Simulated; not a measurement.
# RhCl₃ and RhI₃ side by side

RhCl₃ and RhI₃ in single layers of one structure, both from a PBE calculation by the program. They differ in one element alone, Cl and I, which stand in one column of the periodic table. Each panel has its zero at its own valence-band top.

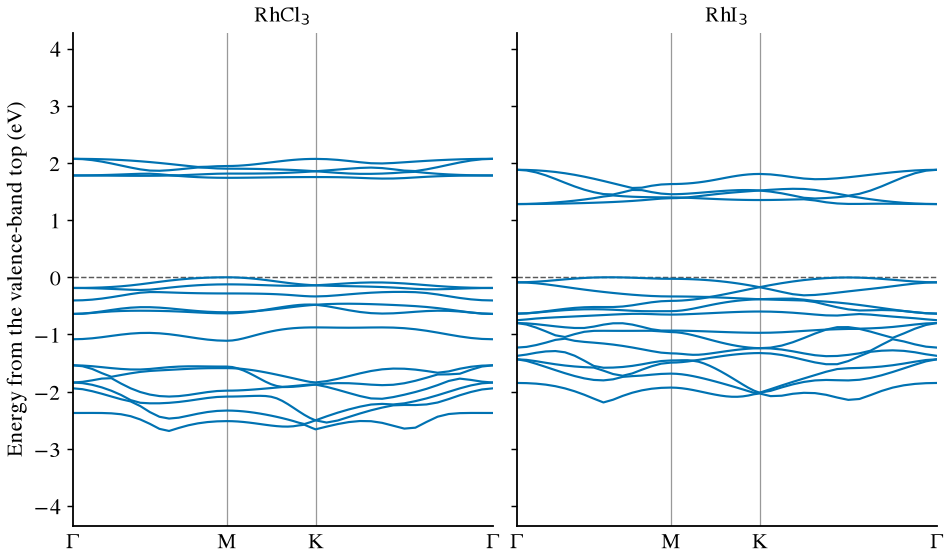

```
compound  a (Å)  gap on the path (eV)           kind                                     valence top                               conduction bottom
   RhCl₃   5.99                  1.73       indirect                                               M  between K and Γ (about 37 % of the way from K)
    RhI₃   6.78                  1.28  nearly direct  between M and Γ (about 38 % of the way from M)                                               Γ
```

From RhCl₃ to RhI₃ the gap falls, from 1.73 to 1.28 eV. RhCl₃ is indirect and RhI₃ is nearly direct. Spin–orbit coupling is left out, which matters most for the heaviest of them.

Wall times of the underlying runs (SCF, bands and DOS, PBE-D3(BJ), 8 atoms, cutoff 420 eV), on shared hosts:

| formula | k-mesh | hardware | wall time |
| --- | --- | --- | --- |
| RhCl3 | 12×12×1 | 2 threads of Intel Xeon Platinum 8488C (Sapphire Rapids) | 41 s |
| RhI3 | 6×6×1 | 4 threads of Intel Xeon Platinum 8375C at 2.90GHz (Ice Lake) | 53 s |
